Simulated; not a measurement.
## The 1T-HfSSe monolayer between two gates

How does the 1T-HfSSe monolayer take up charge from its gate?

Main program and level: unnamed code; plane-wave DFT, PBE-D3(BJ), built-in PAW.

## 1. The starting structure

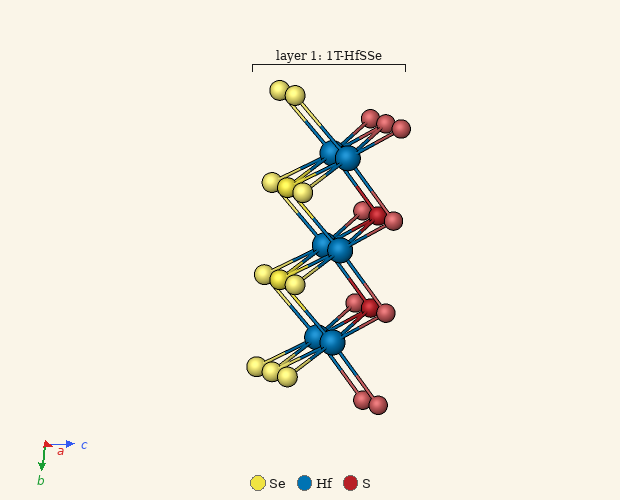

The starting structure, seen from the side, with the c axis across the page (selenium yellow, hafnium blue, sulfur red). 1×2×1 cells are drawn. Some periodic images of atoms are drawn too.

The cell holds 3 atoms: 1 Se, 1 Hf and 1 S. Its edges and angles: a = 3.700 Å, b = 3.700 Å, c = 37.762 Å, α = 90.0°, β = 90.0°, γ = 120.0°. Vacuum lies along c.

Coordinates:

```cif
data_structure
_symmetry_space_group_name_H-M 'P 1'
_symmetry_Int_Tables_number 1
_cell_length_a 3.7000
_cell_length_b 3.7000
_cell_length_c 37.7621
_cell_angle_alpha 90.000
_cell_angle_beta 90.000
_cell_angle_gamma 120.000
_cell_volume 447.70
loop_
_atom_site_label
_atom_site_type_symbol
_atom_site_fract_x
_atom_site_fract_y
_atom_site_fract_z
_atom_site_occupancy
Se1 Se 0.66667 0.33333 0.45548 1
Hf2 Hf 0.00000 0.00000 0.50321 1
S3 S 0.33333 0.66667 0.54452 1
```

## 2. Relaxing the slab

The starting cell is a guess, so the in-plane lattice and the atoms are relaxed first, with the slab cut off from its images along the normal.

Contents of input.yaml:

```yaml
crystal:
  lattice:
    - [3.7, 0.0, 0.0]
    - [-1.85, 3.204293994, 0.0]
    - [0.0, 0.0, 37.7621215742]
  atoms:
    - { symbol: Se, position: [0.6666666667, 0.3333333333, 0.4554828829] }
    - { symbol: Hf, position: [0.0, 0.0, 0.5032135892] }
    - { symbol: S, position: [0.3333333333, 0.6666666667, 0.5445171171] }
  periodic: [true, true, false]
kpoints:
  mp_grid: { grid: [12, 12, 1] }
hamiltonian:
  xc: pbe
  dispersion: d3bj
scf:
  occupations: { method: fermi_dirac, width: 0.05 }
  convergence: { dr2_threshold: 1.0e-09 }
relax:
  f_tol: 0.004
  max_steps: 90
  cell: {}
output:
  write_potential: true
  write_density: true
  volumetric_format: npy
```

Started as:

```console
$ dft run input.yaml --threads 4 --pin off --max-ram 6144MiB --backend cpu --events-out ev --progress --plain --runs-dir out
```

Numbers of over 12 decimals in the logs are rounded to 6 here.

Log:

```text
Warning: relax.cell: scf.convergence.dr2_threshold = 1e-9 eV is looser than the 1.68023650861e-10 eV advised for a relaxation that steers and ends on the stress (1e-10 eV for each atom of the cell: 3, times the square of relax.cell.stress_2d_tol = 0.05 N/m over 13.4 Å (the atoms' height at the walk's start and 5 Å past either face), 3.742e-2 GPa, over a crystal's default 0.05). What an SCF threshold leaves in a stress goes as its square root, and in the free energy as the threshold itself, and one threshold admits the most on a small cell: [figures from the program's tests cut] Set scf.convergence.dr2_threshold to 1.68023650861e-10 eV or tighter. [rest of the remark cut]
Engine: dft, x86_64-unknown-linux-gnu
Pseudopotentials: kind: paw
Pseudopotential: Se, paw, valence charge 16, recommended cutoff 420 eV (normal), Se.paw
Pseudopotential: Hf, paw, valence charge 26, recommended cutoff 420 eV (normal), Hf.paw
Pseudopotential: S, paw, valence charge 6, recommended cutoff 420 eV (normal), S.paw
Functional definition: PBE
  parameter kappa = 0.804
  parameter beta = 0.066725
  exchange = pbe_x(kappa = kappa, mu = beta*pi^2/3)
  correlation = pbe_c(beta = beta)
Crystal: 3 atoms, lattice volume = 447.703 Å³
Basis set: ecut = 420 eV, 8755 PW (Γ), exchange–correlation on 50×50×512 points (8 copies of the dense FFT grid, shifted against one another)
Bands: 29, of which v1, the nominal top of the filled ones, is band 24 counted from 1 (23 counted from 0)
Symmetry: 6 space group operations
Space group: P3m1 (ITA 156), of the structure as read, at distance tolerance 7.7e-5 Å
k-points: 19 of 144 (time reversal used)
Non-local potential: Se, projectors of the file, l = 0: 2, l = 1: 2, l = 2: 3, l = 3: 1
Non-local potential: Hf, projectors of the file, l = 0: 3, l = 1: 2, l = 2: 2, l = 3: 3
Non-local potential: S, projectors of the file, l = 0: 2, l = 1: 2, l = 2: 2
PAW form: soft (Blöchl's): semilocal exchange-correlation on the pseudo side does not see the compensation charge
PAW one-centre angular grid: Se, 590 points (default); XC on 64 Gauss nodes
PAW one-centre angular grid: Hf, 590 points (default); XC on 64 Gauss nodes
PAW one-centre angular grid: S, 110 points (default); XC on 64 Gauss nodes
Initial density: superposition of atomic densities (neutral atoms: chi_scale 0, normalization atom), corrected by the library's trained network
Initial wavefunctions: pseudopotential atomic-orbital guess
Functional: x = pbe(κ = 0.804, μ = 0.219515), c = pbe(β = 0.066725)
SCF iter   1: F=—  HF=-22097.272966 eV  |F-HF|=—  |Δ(HF+E_count)|=         —  Δρ=1.11e-3  dr2=6.32e-2  ethr=1.77e-3  ⟨swp⟩=12.5  Hψ=3364  notcnv=0
preconditioner: auto → Resta (q_TF=auto, 1.880 Å⁻¹)  ε∞=1.7  [insulator: Δε(μ)=0.401 eV  Ē_g=11.758 eV  σ=0.050 eV  W_gap=0.96  n_scr=22 (ndim 8)  ℏωp=9.6 eV  f_vac=0.815  D(μ)=0.03/eV (n_scr^D=0)  ε∞_Penn≈1.7  vacuum switching on, ρ_ref=1.0e-2 e/Å³]
SCF iter   2: F=—  HF=-22097.294988 eV  |F-HF|=—  |Δ(HF+E_count)|=   2.20e-2  Δρ=2.49e-3  dr2=3.14e-1  ethr=1.32e-4  ⟨swp⟩=4.6  Hψ=1365  notcnv=0  defer=3
preconditioner: auto → LDOS  [insulator: Δε(μ)=0.215 eV  Ē_g=11.761 eV  σ=0.050 eV  W_gap=0.77  n_scr=22 (ndim 8)  ℏωp=9.6 eV  f_vac=0.815  D(μ)=0.17/eV (n_scr^D=2)  ε∞_Penn≈1.7  β→1.0]
SCF iter   3: F=—  HF=-22097.266824 eV  |F-HF|=—  |Δ(HF+E_count)|=   2.82e-2  Δρ=3.67e-4  dr2=1.38e-3  ethr=1.32e-4  ⟨swp⟩=3.6  Hψ=896  notcnv=0  defer=3
SCF iter   4: F=—  HF=-22097.266424 eV  |F-HF|=—  |Δ(HF+E_count)|=   4.00e-4  Δρ=1.13e-4  dr2=1.34e-4  ethr=2.88e-6  ⟨swp⟩=3.3  Hψ=1196  notcnv=0  defer=3
SCF iter   5: F=—  HF=-22097.266451 eV  |F-HF|=—  |Δ(HF+E_count)|=   2.70e-5  Δρ=6.48e-5  dr2=7.42e-5  ethr=2.78e-7  ⟨swp⟩=3.3  Hψ=1048  notcnv=0  defer=3
SCF iter   6: F=—  HF=-22097.266423 eV  |F-HF|=—  |Δ(HF+E_count)|=   2.82e-5  Δρ=1.28e-5  dr2=8.98e-7  ethr=1.55e-7  ⟨swp⟩=2.5  Hψ=718  notcnv=0  defer=3
SCF iter   7: F=—  HF=-22097.266510 eV  |F-HF|=—  |Δ(HF+E_count)|=   8.73e-5  Δρ=3.98e-6  dr2=1.37e-7  ethr=1.87e-9  ⟨swp⟩=3.5  Hψ=1268  notcnv=0  defer=3
SCF iter   8: F=—  HF=-22097.266510 eV  |F-HF|=—  |Δ(HF+E_count)|=   8.33e-8  Δρ=1.57e-6  dr2=1.78e-8  ethr=2.86e-10  ⟨swp⟩=3.4  Hψ=1216  notcnv=0  defer=3
SCF iter   9: F=—  HF=-22097.266510 eV  |F-HF|=—  |Δ(HF+E_count)|=   7.87e-9  Δρ=5.94e-7  dr2=1.55e-9  ethr=3.70e-11  ⟨swp⟩=2.8  Hψ=1079  notcnv=0  defer=3
SCF iter  10: F=-22097.266510 eV  HF=-22097.266510 eV  |F-HF|=3.12e-9  |Δ(HF+E_count)|=   1.38e-8  Δρ=1.38e-7  dr2=6.59e-11  ethr=2.08e-12  ⟨swp⟩=11.5  Hψ=4112  notcnv=0
SCF 1 converged in 10 iterations: F = -22097.266510 eV  dr2 = 6.59e-11
  greatest PAW one-centre occupation: 1.000 electrons in one spin orbital (limit 2), on the Se atom at site 0 (counted from 0), in its partial waves of l = 2
relax step   1: F+E_penalty+E_count = -22097.26650991 eV  Δ(F+E_penalty+E_count) = +0.000e0 eV  max|allowed force component| = 1.798e0 eV/Å  Δτ_max = 0.0000 Å  P = -3.891 N/m  Ω = 447.703 Å³  fix = [c, alpha, beta]  reactions: c -0.000 N/m  (10 SCF iters, accepted)
Crystal: 3 atoms, lattice volume = 444.465 Å³
Basis set: ecut = 420 eV, 8707 PW (Γ), exchange–correlation on 50×50×512 points (8 copies of the dense FFT grid, shifted against one another)
Initial density: handed on by an earlier stage of this run
Initial wavefunctions: those handed on with the density
iter 1 solved again at ethr=5.54e-4 eV; its pass at ethr=3.10e-3 eV (dr2=2.66e-1 eV) is discarded
SCF iter   1: F=—  HF=-22097.639839 eV  |F-HF|=—  |Δ(HF+E_count)|=         —  Δρ=4.23e-3  dr2=2.85e-1  ethr=5.54e-4  ⟨swp⟩=2.0  Hψ=3893  notcnv=0
preconditioner: auto → Resta (q_TF=auto, 1.883 Å⁻¹)  ε∞=1.6  [insulator: Δε(μ)=0.714 eV  Ē_g=12.070 eV  σ=0.050 eV  W_gap=1.00  n_scr=22 (ndim 8)  ℏωp=9.6 eV  f_vac=0.825  D(μ)=0.00/eV (n_scr^D=0)  ε∞_Penn≈1.6  vacuum switching on, ρ_ref=1.1e-2 e/Å³]
SCF iter   2: F=—  HF=-22097.602973 eV  |F-HF|=—  |Δ(HF+E_count)|=   3.69e-2  Δρ=2.72e-3  dr2=1.03e-1  ethr=5.54e-4  ⟨swp⟩=4.3  Hψ=1038  notcnv=0
SCF iter   3: F=—  HF=-22097.580566 eV  |F-HF|=—  |Δ(HF+E_count)|=   2.24e-2  Δρ=1.02e-3  dr2=7.92e-3  ethr=2.15e-4  ⟨swp⟩=3.8  Hψ=1162  notcnv=0  defer=2
SCF iter   4: F=—  HF=-22097.581231 eV  |F-HF|=—  |Δ(HF+E_count)|=   6.65e-4  Δρ=7.12e-4  dr2=1.37e-2  ethr=1.65e-5  ⟨swp⟩=3.4  Hψ=1201  notcnv=0  defer=3
SCF iter   5: F=—  HF=-22097.579726 eV  |F-HF|=—  |Δ(HF+E_count)|=   1.51e-3  Δρ=2.07e-4  dr2=1.65e-4  ethr=1.65e-5  ⟨swp⟩=2.2  Hψ=766  notcnv=0  defer=6
SCF iter   6: F=—  HF=-22097.579795 eV  |F-HF|=—  |Δ(HF+E_count)|=   6.96e-5  Δρ=7.18e-5  dr2=2.08e-5  ethr=3.43e-7  ⟨swp⟩=3.3  Hψ=1229  notcnv=0  defer=6
[...]
iter 1 solved again at ethr=1.05e-5 eV; its pass at ethr=3.10e-3 eV (dr2=5.03e-3 eV) is discarded
SCF iter   1: F=—  HF=-22097.588077 eV  |F-HF|=—  |Δ(HF+E_count)|=         —  Δρ=5.93e-4  dr2=4.72e-3  ethr=1.05e-5  ⟨swp⟩=3.0  Hψ=3258  notcnv=0
preconditioner: auto → Resta (q_TF=auto, 1.884 Å⁻¹)  ε∞=1.6  [insulator: Δε(μ)=0.767 eV  Ē_g=12.018 eV  σ=0.050 eV  W_gap=1.00  n_scr=22 (ndim 8)  ℏωp=9.7 eV  f_vac=0.822  D(μ)=0.00/eV (n_scr^D=0)  ε∞_Penn≈1.6  vacuum switching on, ρ_ref=1.0e-2 e/Å³]
SCF iter   2: F=—  HF=-22097.587580 eV  |F-HF|=—  |Δ(HF+E_count)|=   4.96e-4  Δρ=3.99e-4  dr2=2.81e-3  ethr=9.83e-6  ⟨swp⟩=2.9  Hψ=897  notcnv=0
SCF iter   3: F=—  HF=-22097.587157 eV  |F-HF|=—  |Δ(HF+E_count)|=   4.23e-4  Δρ=1.85e-4  dr2=5.05e-4  ethr=5.85e-6  ⟨swp⟩=2.9  Hψ=1012  notcnv=0
SCF iter   4: F=—  HF=-22097.587111 eV  |F-HF|=—  |Δ(HF+E_count)|=   4.64e-5  Δρ=1.20e-4  dr2=1.55e-4  ethr=1.05e-6  ⟨swp⟩=2.7  Hψ=696  notcnv=0
SCF iter   5: F=—  HF=-22097.587099 eV  |F-HF|=—  |Δ(HF+E_count)|=   1.13e-5  Δρ=4.72e-5  dr2=1.47e-5  ethr=3.23e-7  ⟨swp⟩=2.9  Hψ=876  notcnv=0
SCF iter   6: F=—  HF=-22097.587100 eV  |F-HF|=—  |Δ(HF+E_count)|=   1.03e-6  Δρ=1.49e-5  dr2=8.68e-7  ethr=3.06e-8  ⟨swp⟩=2.6  Hψ=962  notcnv=0
SCF iter   7: F=—  HF=-22097.587184 eV  |F-HF|=—  |Δ(HF+E_count)|=   8.38e-5  Δρ=3.03e-6  dr2=2.60e-8  ethr=1.81e-9  ⟨swp⟩=3.0  Hψ=1075  notcnv=0
SCF iter   8: F=—  HF=-22097.587184 eV  |F-HF|=—  |Δ(HF+E_count)|=   2.83e-8  Δρ=1.48e-6  dr2=6.49e-9  ethr=5.41e-11  ⟨swp⟩=3.2  Hψ=1312  notcnv=0
SCF iter   9: F=—  HF=-22097.587184 eV  |F-HF|=—  |Δ(HF+E_count)|=   8.55e-9  Δρ=5.15e-7  dr2=9.69e-10  ethr=2.08e-12  ⟨swp⟩=10.1  Hψ=4877  notcnv=0
SCF iter  10: F=-22097.587184 eV  HF=-22097.587184 eV  |F-HF|=1.13e-10  |Δ(HF+E_count)|=  7.17e-10  Δρ=9.30e-8  dr2=4.21e-11  ethr=2.02e-12  ⟨swp⟩=9.4  Hψ=3730  notcnv=0
SCF 3 converged in 10 iterations: F = -22097.587184 eV  dr2 = 4.21e-11
relax step   3: F+E_penalty+E_count = -22097.58718414 eV  Δ(F+E_penalty+E_count) = -7.302e-3 eV  max|allowed force component| = 2.695e-2 eV/Å  Δτ_max = 0.0303 Å  P = -0.226 N/m  Ω = 443.196 Å³  energy of the carried Pulay correction = +8.763e-5 eV  fix = [c, alpha, beta]  reactions: c -0.000 N/m  (10 SCF iters, accepted)
[...]
relax step   4: F+E_penalty+E_count = -22097.58747571 eV  Δ(F+E_penalty+E_count) = -2.916e-4 eV  max|allowed force component| = 5.779e-3 eV/Å  Δτ_max = 0.0002 Å  P = -0.054 N/m  Ω = 442.030 Å³  energy of the carried Pulay correction = +1.104e-4 eV  fix = [c, alpha, beta]  reactions: c -0.000 N/m  (8 SCF iters, accepted)
[...]
relax step   5: F+E_penalty+E_count = -22097.58750593 eV  Δ(F+E_penalty+E_count) = -3.022e-5 eV  max|allowed force component| = 2.119e-3 eV/Å  Δτ_max = 0.0007 Å  P = -0.000 N/m  Ω = 441.561 Å³  energy of the carried Pulay correction = +1.196e-4 eV  fix = [c, alpha, beta]  reactions: c -0.000 N/m  (7 SCF iters, accepted)
Initial wavefunctions: pseudopotential atomic-orbital guess (no wavefunctions were taken with the density)
iter 1 solved again at ethr=4.10e-7 eV; its pass at ethr=3.10e-3 eV (dr2=1.97e-4 eV) is discarded
SCF iter   1: F=—  HF=-22097.587276 eV  |F-HF|=—  |Δ(HF+E_count)|=         —  Δρ=5.65e-6  dr2=3.91e-8  ethr=4.10e-7  ⟨swp⟩=5.7  Hψ=5827  notcnv=0
eigensolver tolerance schedule: the retry pair's looser diagonalisation over-reported the residual by 5029.83 of it (diagonalisation noise at 1.98 of the residual, at the tolerance the schedule requests for it); recorded, not acted on — ethr = c·dr2/N_el stays at c = 1.0e-1
preconditioner: auto → Resta (q_TF=auto, 1.885 Å⁻¹)  ε∞=1.6  [insulator: Δε(μ)=0.727 eV  Ē_g=12.028 eV  σ=0.050 eV  W_gap=1.00  n_scr=22 (ndim 8)  ℏωp=9.7 eV  f_vac=0.823  D(μ)=0.00/eV (n_scr^D=0)  ε∞_Penn≈1.6  vacuum switching on, ρ_ref=1.0e-2 e/Å³]
SCF iter   2: F=—  HF=-22097.587361 eV  |F-HF|=—  |Δ(HF+E_count)|=   8.56e-5  Δρ=3.06e-6  dr2=3.04e-8  ethr=8.15e-11  ⟨swp⟩=5.2  Hψ=2002  notcnv=0
SCF iter   3: F=—  HF=-22097.587361 eV  |F-HF|=—  |Δ(HF+E_count)|=  6.88e-10  Δρ=1.62e-6  dr2=5.52e-9  ethr=6.33e-11  ⟨swp⟩=2.8  Hψ=924  notcnv=0
SCF iter   4: F=—  HF=-22097.587361 eV  |F-HF|=—  |Δ(HF+E_count)|=   4.04e-9  Δρ=8.20e-7  dr2=1.09e-8  ethr=1.15e-11  ⟨swp⟩=3.1  Hψ=1031  notcnv=0
SCF iter   5: F=-22097.587361 eV  HF=-22097.587361 eV  |F-HF|=6.98e-10  |Δ(HF+E_count)|=  5.31e-10  Δρ=4.06e-7  dr2=4.05e-10  ethr=2.08e-12  ⟨swp⟩=13.9  Hψ=5106  notcnv=0
SCF 6 converged in 5 iterations: F = -22097.587361 eV  dr2 = 4.05e-10
relax step   6: F+E_penalty+E_count = -22097.58736146 eV  Δ(F+E_penalty+E_count) = +1.445e-4 eV  max|allowed force component| = 2.056e-3 eV/Å  Δτ_max = 0.0000 Å  P = +0.002 N/m  Ω = 441.561 Å³  fix = [c, alpha, beta]  reactions: c +0.000 N/m  stress off target by 1.96e-3 N/m on what of the cell is left free  SCF on the basis re-selected at this cell (its energy is not comparable with the rows above)  (5 SCF iters)
basis re-selected at this cell: Δ(F+E_penalty+E_count) = +1.445e-4 eV, ΔP = +0.002 N/m vs the last step (what re-selecting the basis moved, of the pressure what is left beyond the Pulay correction that the steps carried, after the strain that the cell walked since its last selection, with what the two solves' SCF thresholds leave and, on support functions, any second-order correction that the steps lacked; it is no m [...]
SCF converged after 5 iterations
Free energy (F): -22097.587361 eV
Harris-Foulkes:  -22097.587361 eV  (|F-HF|=6.98e-10)
Internal energy: -22097.587333 eV  (E = F + TS)
E sigma→0 (E₀):  -22097.587347 eV
Entropy (-TS):   -0.000028 eV (-0.009 meV/atom)
Fermi energy:    -5.376003 eV
--- Per-component energies (eV) ---
  E_band       = -1305.394225
  E_kinetic    = 646.138095
  E_local      = -153983.085273  (includes V_loc(G=0)·N_el)
  E_nonlocal   = -1811.727058
  E_hartree    = 76327.355251
  E_xc         = -501.177691
  E_vxc        = -451.485399  (∫ρ·V_xc dr)
  E_paw        = -9437.856490  (= ΣΔE_a)
  E_vpaw       = 1640.056652  (= ΣTr[D̂ρ^β])
  E_aug_tail   = -0.000582  (compensation charges beyond the density's cutoff)
  E_ewald      = 66663.490589
  E_disp       = -0.724175  (pairwise vdW)
  E_smearing   = -0.000028  (= −TS)
  E_closure    = 0.000000  (closes the sum)
  Σ components = -22097.587361   (vs F -22097.587361, Δ=0.00e0)
--- Forces (eV/Å), atoms counted from 1 ---
  atom   1  Se     0.00000000     0.00000000     0.00048469
  atom   2  Hf    -0.00000000    -0.00000000    -0.00205680
  atom   3  S      0.00000000    -0.00000000     0.00157027
  max |Σ_I F_I| component: 1.84e-6 eV/Å
--- 2D stress c σ (N/m, compression-positive) ---
        0.001958       0.000000       0.000000
        0.000000       0.001958       0.000000
        0.000000       0.000000       0.000000
  P = ½ c Tr σ = 0.0020 N/m
--- Band table (eV; the first three rows and the last of 19) ---
  k-point 0: bands = [... 20 lower, -8.5847, -7.0064, -5.7141, -5.7141, -4.1150, -4.1150, -3.5400, -1.1754, ... 1 higher]
  k-point 1: bands = [... 20 lower, -8.5513, -6.8487, -6.2905, -5.9438, -4.0907, -3.8425, -3.3430, -1.0761, ... 1 higher]
  k-point 2: bands = [... 20 lower, -8.4738, -7.4073, -6.5816, -6.3454, -4.2780, -3.3304, -2.9788, -1.4329, ... 1 higher]
  k-point 18: bands = [... 20 lower, -9.3037, -8.0407, -7.9247, -7.8324, -3.3596, -2.8134, -2.5628, -0.4969, ... 1 higher]
  the weakly bound empty levels are not read free of the cell's end (no_gap_told)
--- Relaxed structure (5 steps of the walk, 5 accepted, 1 SCFs on fresh bases) ---
  F+E_penalty+E_count = -22097.58736146 eV   max|allowed force component| = 2.056e-3 eV/Å   (the final SCF, on the basis selected at the relaxed cell)
  cell:  # Å, volume = 441.5614 Å³
    - [3.674532, 0.0, 0]
    - [-1.837266, 3.182238, 0]
    - [0, 0, 37.7621215742]
  atoms:
    - { symbol: Se, position: [0.666667, 0.333333, 0.459827] }
    - { symbol: Hf, position: [0, 0, 0.503139] }
    - { symbol: S, position: [0.333333, 0.666667, 0.540248] }
```

The job ended after 54 s (4 threads of Intel Xeon Platinum 8259CL at 2.50GHz (Skylake/Cascade Lake), shared host; peak memory 0.9 GiB).

Step by step:

```
step  energy less that of the first step (eV)  largest force component (eV/Å)  volume (Å³)
   1                                   0.0000                          1.7984       447.70
   2                                  -0.3134                          0.3291       444.47
   3                                  -0.3207                          0.0269       443.20
   4                                  -0.3210                          0.0058       442.03
   5                                  -0.3210                          0.0021       441.56
  6*                                  -0.3209                          0.0021       441.56
```

Relaxation steps marked * repeat the geometry before them on a plane-wave basis chosen anew for their cell, so energy and pressure can jump there.

The run keeps the 6 symmetry operations that it works with, so distortions that break them were not tested.

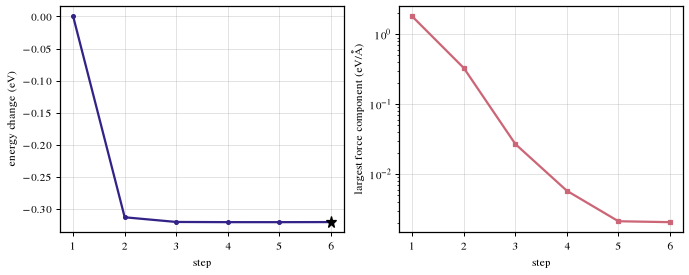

Energy and largest force along the relaxation. Stars mark steps on a basis chosen anew.

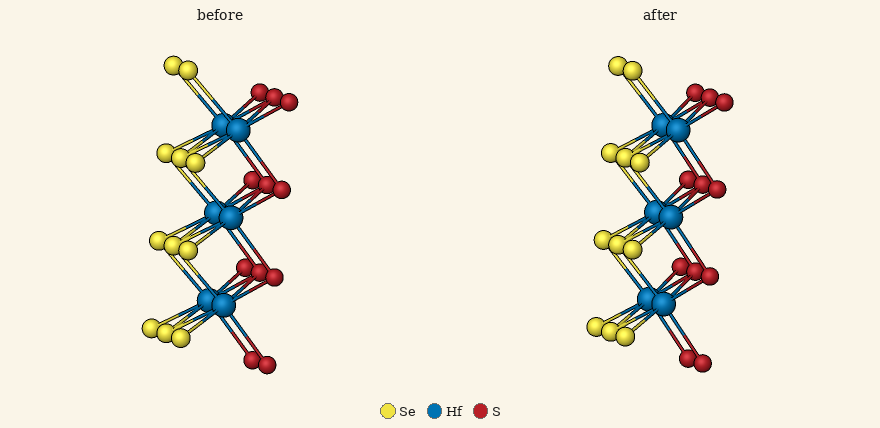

The structure before and after the relaxation, drawn at the same scale.

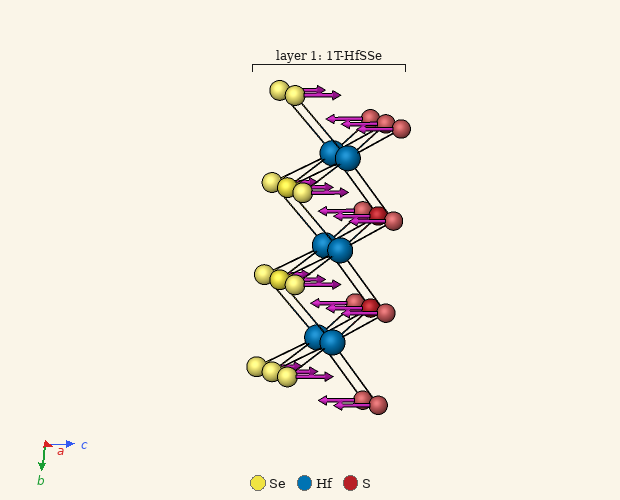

Displacements in the relaxation, exaggerated, measured against the changing cell; the longest in the cell stands for 0.16 Å. 1×2×1 cells are drawn. Some periodic images of atoms are drawn too.

```
cell as run  before  after  change
      a (Å)   3.700  3.675  -0.7 %
      b (Å)   3.700  3.675  -0.7 %
```

The atoms that moved most (Å, along periodic axes as changes of fractional coordinates times the final cell, across vacuum about the mean position):

| atom | dx | dy | dz | length |
| --- | --- | --- | --- | --- |
| Se1 | 0.000 | 0.000 | 0.164 | 0.164 |
| S3 | 0.000 | 0.000 | -0.161 | 0.161 |

Final coordinates:

```xyz
3
Lattice="3.6745 0.0000 0.0000 -1.8373 3.1822 0.0000 0.0000 0.0000 37.7621" Properties=species:S:1:pos:R:3
Se    1.8373    1.0607   17.3640
Hf    0.0000    0.0000   18.9996
S     0.0000    2.1215   20.4009
```

The lattice constant a goes from 3.700 to 3.675 Å.

(Part 1 of 4 ends here.)

[Logs are printed without paths, hosts, clocks, repeated set-up lines and the standing remarks that a program may print on its own settings, such as how far it seeks lower states.]

[Hosts, paths, dates, database ids (printed as entryN), source tags and the programs' standing remarks are cut or masked in the printed files.]

[Maps of the electrostatic potential energy from the program leave out the sawtooth potential of an applied field or a dipole correction, so their vacuum need not be flat; planar profiles and work functions include it.]
